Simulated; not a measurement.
# Run report: MoHCl$_{2}$F$_{5}$, nudged elastic band (part 2 of 2)

MoHCl$_{2}$F$_{5}$; RKS PBE-D4/def2-SVP. It belongs to a series of runs on one base structure; here: band between the two ends.

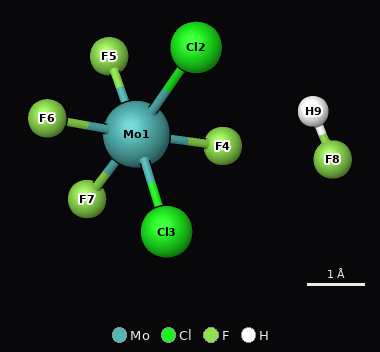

**Figure 1.** The input geometry (ball-and-stick view, seen at a tilt; atoms are numbered from 1 in the order of the input). Sticks mark near contacts.

The last band as extended XYZ, continued:
```
9
Properties=species:S:1:pos:R:3:forces:R:3 image=6 energy=-40467.75973
Mo    0.1501    0.2878   -0.2694   -0.0049   0.0653  -0.0733
Cl    0.6785   -0.4829    2.9653    0.0419  -0.0035   0.2132
Cl    2.3781   -0.2037   -0.2575   -0.0140  -0.0105  -0.0473
F    -0.0781    1.8073   -1.2950   -0.0260   0.0360  -0.1133
F    -1.5118    0.5866    0.4800   -0.0171   0.0093  -0.0779
F    -0.2434   -1.4601    0.1836    0.0617   0.0675   0.0406
F     0.0076   -0.4243   -1.9696   -0.0312   0.0061  -0.0542
F     0.6990    1.6127    0.9769   -0.0275  -0.0594  -0.1025
H     0.8297    0.7451    2.5381    0.0171  -0.1108   0.2147
9
Properties=species:S:1:pos:R:3:forces:R:3 image=7 energy=-40468.05763
Mo    0.1477    0.3130   -0.3930   -0.0027   0.0224  -0.0591
Cl    0.7401   -0.4605    3.3496    0.0434  -0.0219   0.1733
Cl    2.3791   -0.1535   -0.4807    0.0026   0.0479  -0.1229
F     0.1210    1.8216   -1.4554    0.0801   0.0287  -0.0544
F    -1.5973    0.6481    0.1201   -0.0439   0.0153  -0.1647
F    -0.1331   -1.3089    0.4334    0.0657   0.0722   0.1003
F    -0.1768   -0.5482   -1.9887   -0.0929  -0.0307  -0.0180
F     0.6047    1.4628    1.0116   -0.0535  -0.0810   0.0336
H     0.8243    0.6940    2.7554    0.0012  -0.0528   0.1119
9
Properties=species:S:1:pos:R:3:forces:R:3 image=8 energy=-40468.20438
Mo    0.1704    0.3107   -0.4922   -0.0007  -0.0013   0.0044
Cl    0.7470   -0.4111    3.7375    0.0001   0.0006  -0.0130
Cl    2.3800   -0.1284   -0.8582    0.0002  -0.0025   0.0147
F     0.2604    1.8264   -1.5435   -0.0031  -0.0011   0.0023
F    -1.6141    0.6879   -0.1730    0.0001  -0.0018   0.0090
F     0.0063   -1.1852    0.5684   -0.0055  -0.0041  -0.0034
F    -0.3314   -0.6729   -1.9680    0.0051   0.0031  -0.0009
F     0.5867    1.3357    1.0044    0.0003   0.0051  -0.0020
H     0.7043    0.7055    3.0769    0.0035   0.0019  -0.0111
9
Properties=species:S:1:pos:R:3:forces:R:3 image=9 energy=-40468.20256
Mo    0.2457    0.2758   -0.4800    0.0001   0.0002   0.0004
Cl    0.2453   -0.2289    3.7440    0.0002   0.0000  -0.0001
Cl    2.3909   -0.1379   -1.1454   -0.0001   0.0000  -0.0002
F     0.1806    1.8065   -1.5106    0.0001  -0.0002  -0.0002
F    -1.4774    0.6310    0.0935    0.0001   0.0001   0.0002
F     0.2438   -1.2398    0.5652   -0.0003  -0.0001  -0.0001
F    -0.4443   -0.6877   -1.8912    0.0003  -0.0001  -0.0001
F     0.8624    1.2855    0.9577   -0.0003   0.0001   0.0000
H     0.6626    0.7640    3.0191    0.0000  -0.0001   0.0001
9
Properties=species:S:1:pos:R:3:forces:R:3 image=10 energy=-40468.20337
Mo    0.3153    0.2351   -0.4628   -0.0038  -0.0104  -0.0196
Cl   -0.1722    0.0093    3.6813    0.0211   0.0222  -0.0202
Cl    2.3403   -0.1354   -1.4542   -0.0001   0.0022   0.0040
F     0.1147    1.8147   -1.3979    0.0016   0.0010   0.0126
F    -1.3112    0.5567    0.3546   -0.0076   0.0023  -0.0063
F     0.4643   -1.3260    0.5038    0.0012  -0.0020  -0.0014
F    -0.5661   -0.6698   -1.8048   -0.0007  -0.0014   0.0089
F     1.1307    1.1698    0.9246    0.0070   0.0059   0.0060
H     0.5940    0.8140    3.0077   -0.0187  -0.0199   0.0159
```

This output came from the following input.

The input:
```yaml
crystal:
  periodic: [false, false, false]
  atoms:
    - { symbol: Mo, position_ang: [-0.113593, -0.215195, -0.130132] }
    - { symbol: Cl, position_ang: [-0.000421, -0.105706, 2.186168] }
    - { symbol: Cl, position_ang: [2.149991, -0.304501, -0.338755] }
    - { symbol: F, position_ang: [-0.126262, 1.625129, -0.236776] }
    - { symbol: F, position_ang: [-1.966167, -0.170983, -0.00865] }
    - { symbol: F, position_ang: [-0.223321, -2.058326, -0.042827] }
    - { symbol: F, position_ang: [-0.305699, -0.304094, -1.969207] }
    - { symbol: F, position_ang: [2.053941, 2.222991, 1.669659] }
    - { symbol: H, position_ang: [1.441231, 1.779187, 2.222821] }
basis:
  gaussian: { orbitals: def2-SVP }
hamiltonian:
  xc: pbe
  dispersion: d4
neb:
  order_check: false
  images: 9
  f_tol: 0.05
  max_iterations: 60
  final_atoms:
    - { symbol: Mo, position_ang: [0.31527669, 0.23514625, -0.46278823] }
    - { symbol: Cl, position_ang: [-0.17217395, 0.00928382, 3.68128665] }
    - { symbol: Cl, position_ang: [2.34034851, -0.13536651, -1.4541532] }
    - { symbol: F, position_ang: [0.1146581, 1.81468128, -1.39791217] }
    - { symbol: F, position_ang: [-1.31124301, 0.55673796, 0.35455096] }
    - { symbol: F, position_ang: [0.46425732, -1.32597165, 0.50379754] }
    - { symbol: F, position_ang: [-0.56612206, -0.66979796, -1.8047873] }
    - { symbol: F, position_ang: [1.13072183, 1.1697802, 0.92464138] }
    - { symbol: H, position_ang: [0.59397657, 0.81400861, 3.00766537] }
  initial_path:
    images:
      - { positions_ang: [[-0.113593, -0.215195, -0.130132], [-0.000421, -0.105706, 2.186168], [2.149991, -0.304501, -0.338755], [-0.126262, 1.625129, -0.236776], [-1.966167, -0.170983, -0.00865], [-0.223321, -2.058326, -0.042827], [-0.305699, -0.304094, -1.969207], [2.053941, 2.222991, 1.669659], [1.441231, 1.779187, 2.222821]] }
      - { positions_ang: [[-0.093109, -0.17322998, -0.10128031], [0.01114391, -0.07480103, 2.28347243], [2.17959594, -0.24775412, -0.28002886], [-0.10107096, 1.65294789, -0.19386539], [-1.92904386, -0.13550089, 0.00498527], [-0.18306464, -2.00165345, -0.02416643], [-0.25592015, -0.25156077, -1.92634916], [1.91800799, 2.06151955, 1.45622282], [1.36316077, 1.63853479, 2.13331063]] }
      - { positions_ang: [[-0.072625, -0.13126496, -0.07242862], [0.02270882, -0.04389606, 2.38077685], [2.20920087, -0.19100723, -0.22130272], [-0.07587991, 1.68076678, -0.15095478], [-1.89192073, -0.10001878, 0.01862055], [-0.14280828, -1.9449809, -0.00550586], [-0.2061413, -0.19902753, -1.88349132], [1.78207498, 1.90004811, 1.24278663], [1.28509054, 1.49788259, 2.04380026]] }
      - { positions_ang: [[-0.05214099, -0.08929994, -0.04357693], [0.03427374, -0.01299109, 2.47808128], [2.23880581, -0.13426035, -0.16257657], [-0.05068887, 1.70858567, -0.10804417], [-1.85479759, -0.06453667, 0.03225582], [-0.10255192, -1.88830836, 0.01315472], [-0.15636245, -0.1464943, -1.84063348], [1.64614198, 1.73857666, 1.02935045], [1.20702031, 1.35723038, 1.95428989]] }
      - { positions_ang: [[-0.03165699, -0.04733492, -0.01472524], [0.04583865, 0.01791388, 2.5753857], [2.26841074, -0.07751347, -0.10385043], [-0.02549782, 1.73640456, -0.06513357], [-1.81767445, -0.02905456, 0.0458911], [-0.06229556, -1.83163581, 0.03181529], [-0.1065836, -0.09396107, -1.79777564], [1.51020897, 1.57710521, 0.81591427], [1.12895008, 1.21657818, 1.86477952]] }
      - { positions_ang: [[-0.01117299, -0.00536991, 0.01412645], [0.05740356, 0.04881884, 2.67269013], [2.29801568, -0.02076659, -0.04512429], [-0.00030678, 1.76422345, -0.02222296], [-1.78055132, 0.00642755, 0.05952637], [-0.0220392, -1.77496326, 0.05047586], [-0.05680476, -0.04142783, -1.7549178], [1.37427596, 1.41563376, 0.60247808], [1.05087985, 1.07592597, 1.77526915]] }
      - { positions_ang: [[0.05411695, 0.04273333, -0.08125648], [0.01148806, 0.04091184, 2.87440944], [2.30648224, -0.04368657, -0.32693007], [0.0226862, 1.77431502, -0.2973608], [-1.68668966, 0.11648963, 0.11853129], [0.0752201, -1.68516494, 0.1411402], [-0.15866822, -0.16710186, -1.7648917], [1.32556513, 1.36646305, 0.66691074], [0.95949919, 1.0235425, 2.02174839]] }
      - { positions_ang: [[0.11940688, 0.09083656, -0.17663942], [-0.03442744, 0.03300483, 3.07612874], [2.31494881, -0.06660655, -0.60873585], [0.04567917, 1.78440658, -0.57249864], [-1.592828, 0.22655171, 0.17753621], [0.17247941, -1.59536662, 0.23180453], [-0.26053168, -0.29277588, -1.7748656], [1.27685431, 1.31729234, 0.7313434], [0.86811854, 0.97115903, 2.26822764]] }
      - { positions_ang: [[0.18469682, 0.13893979, -0.27202236], [-0.08034295, 0.02509783, 3.27784804], [2.32341538, -0.08952654, -0.89054164], [0.06867215, 1.79449815, -0.84763648], [-1.49896633, 0.33661379, 0.23654112], [0.26973871, -1.5055683, 0.32246887], [-0.36239514, -0.41844991, -1.7848395], [1.22814348, 1.26812163, 0.79577606], [0.77673788, 0.91877556, 2.51470688]] }
      - { positions_ang: [[0.24998676, 0.18704302, -0.36740529], [-0.12625845, 0.01719082, 3.47956735], [2.33188194, -0.11244652, -1.17234742], [0.09166513, 1.80458972, -1.12277432], [-1.40510467, 0.44667588, 0.29554604], [0.36699802, -1.41576997, 0.4131332], [-0.4642586, -0.54412393, -1.7948134], [1.17943266, 1.21895092, 0.86020872], [0.68535722, 0.86639208, 2.76118612]] }
      - { positions_ang: [[0.31527669, 0.23514625, -0.46278823], [-0.17217395, 0.00928382, 3.68128665], [2.34034851, -0.13536651, -1.4541532], [0.1146581, 1.81468128, -1.39791217], [-1.31124301, 0.55673796, 0.35455096], [0.46425732, -1.32597165, 0.50379754], [-0.56612206, -0.66979796, -1.8047873], [1.13072183, 1.1697802, 0.92464138], [0.59397657, 0.81400861, 3.00766537]] }
```

Launch command:
```bash
dft run input.yaml --threads 4 --pin off --max-ram 5120MiB --backend cpu --events-out ev --progress --plain --runs-dir out
```

Results in brief:

| quantity | value |
| --- | --- |
| outcome | converged |
| highest image above the start | 0.340 eV |
| highest image above the end | 0.769 eV |
| hardware | 4 threads of Arm Neoverse V2, 24 GiB of memory available, shared host |
| wall time | 7.8 min (CPU time 30 min) |
| peak memory | 0.23 GiB |

Remarks:

The run takes a singlet; with an open-shell metal another spin state may lie lower. Whether the highest image is a saddle point, and of what order, was not checked.
